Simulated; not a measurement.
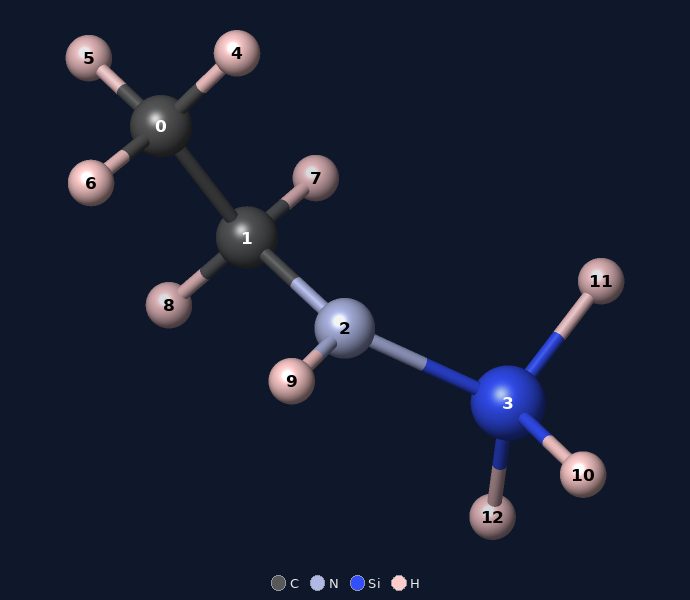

Starting geometry of the run. Atoms are numbered from 0, in the order of the input.

Input file:

```yaml
crystal:
  periodic: [false, false, false]
  atoms:
    - {symbol: C, position_ang: [-0.856669, 1.738757, -0.300140]}
    - {symbol: C, position_ang: [-0.193432, 0.628838, 0.491474]}
    - {symbol: N, position_ang: [0.488517, -0.317170, -0.368977]}
    - {symbol: Si, position_ang: [0.701145, -1.973646, 0.021067]}
    - {symbol: H, position_ang: [-1.579396, 1.327613, -1.007831]}
    - {symbol: H, position_ang: [-1.372740, 2.438054, 0.362222]}
    - {symbol: H, position_ang: [-0.114180, 2.306855, -0.868541]}
    - {symbol: H, position_ang: [-0.955599, 0.079882, 1.055815]}
    - {symbol: H, position_ang: [0.483201, 1.066820, 1.240302]}
    - {symbol: H, position_ang: [1.162275, 0.115149, -0.982418]}
    - {symbol: H, position_ang: [1.313288, -2.634542, -1.160820]}
    - {symbol: H, position_ang: [-0.629924, -2.563988, 0.328117]}
    - {symbol: H, position_ang: [1.573914, -2.247324, 1.204530]}
basis:
  gaussian: {orbitals: "6-31G*"}
hamiltonian: {xc: {name: r2SCAN}, dispersion: d3bjatm}
md: {timestep: 1 fs, n_steps: 20, ensemble: nvt_nose_hoover, temperature: 1500, initial_velocities: maxwell_boltzmann, seed: 37}
```

It was started with:

```sh
dft run in.yaml --threads 4 --pin off --events-out ev --progress --plain --max-ram 10444MiB
```

Result (its end):

```
mean field -11583.84690390 eV, -425.6985219048 hartree, gradient 9.9e-6 eV, S^2 0.000000; 1 other end points of the search recorded, 0 dependent functions left out
the calculation of the forces begins
reference -11583.84691401 eV, -425.6985222766 hartree; 21, 21 occupied and 61, 61 virtual orbitals, 1124 factors
md step    20: t =    20.00 fs  T =   787.3 K  F+E_penalty+E_count = -11583.91415557 eV  E_kin = 1.119407 eV  conserved = -11582.81301285 eV  (48 SCF iters, 3 dispersion substeps)
Total energy: -11583.91416568 eV, -425.7009937298 hartree
Atom 0 at    -0.745555     1.945882    -0.326587 Å, force    -1.111719    -1.613711     1.551559 eV/Å
Atom 1 at    -0.384698     0.684073     0.499551 Å, force     1.774602    -1.442939     0.788202 eV/Å
Atom 2 at     0.289642    -0.341820    -0.366874 Å, force     1.799137    -1.583849    -0.745178 eV/Å
Atom 3 at     0.810407    -2.081892     0.019960 Å, force    -0.992437     1.488396     1.984208 eV/Å
Atom 4 at    -1.428480     1.751838    -1.123263 Å, force    -0.552972    -0.647705    -0.804113 eV/Å
Atom 5 at    -1.266928     2.614033     0.316215 Å, force    -0.600166     0.835632     0.884490 eV/Å
Atom 6 at     0.041395     2.508888    -0.726423 Å, force     1.885712     0.476843    -0.520915 eV/Å
Atom 7 at    -1.239048     0.061020     0.951463 Å, force     0.649905     1.462711    -0.686982 eV/Å
Atom 8 at     0.316397     0.938904     1.416042 Å, force    -1.279715    -0.005125    -1.486443 eV/Å
Atom 9 at     1.129528    -0.020065    -0.960232 Å, force    -1.750076     0.195947     1.178564 eV/Å
Atom 10 at     1.190531    -2.647735    -1.283340 Å, force    -0.271997    -0.273688    -0.290466 eV/Å
Atom 11 at    -0.316329    -2.860229     0.953796 Å, force     1.277490     0.962604    -1.481757 eV/Å
Atom 12 at     2.128102    -2.225827     0.847625 Å, force    -0.827763     0.144884    -0.371170 eV/Å
Dipole moment:     0.035215     0.242467    -0.034863 e Å
```

The run converged.

A run of the calculation behind this (13 atoms in its input) needed 66 s of wall time on 4 threads of AMD EPYC. The host was shared, and the program was a development build.
